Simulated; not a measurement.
# Bands of SnSe along high-symmetry lines

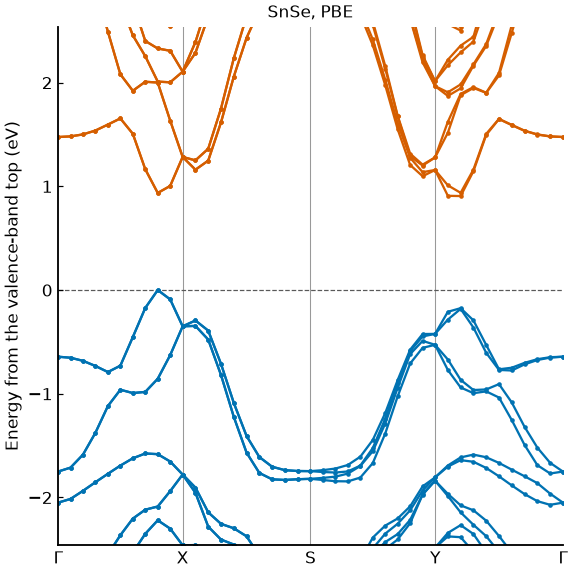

A single layer of SnSe with a rectangular cell, 2.7 Å from its lowest to its highest nuclei; a = 4.400 Å and b = 4.288 Å in the plane. These bands were computed with PBE and spin–orbit coupling (a plane-wave cutoff of 420 eV and 6 × 6 × 1 k-points). Dots are the computed points. Zero is the top of the valence band.

On the lines shown, the highest filled state is between X and Γ (about 20 % of the way from X), the lowest empty one between Y and Γ (about 20 % of the way from Y). The gap between them is 0.91 eV and indirect; the smallest vertical gap is 0.94 eV, between X and Γ (about 20 % of the way from X). Gaps from PBE tend to fall short of measured ones, often by a third or more.

```
point  highest filled (eV)  lowest empty (eV)  difference (eV)
    Γ                −0.64               1.48             2.12
    X                −0.35               1.28             1.63
    S                −1.75               3.17             4.92
    Y                −0.42               1.16             1.58
```

Some of these levels lie outside the frame of the plot.

Run time: 15 s on 1 × NVIDIA H100 80GB HBM3 (shared by up to 6 runs) with 3 threads of AMD EPYC 7R13 (Zen 3), shared host (SCF and bands, PBE, spin-orbit, SnSe, 4 atoms, k-mesh 6×6×1, cutoff 420 eV).
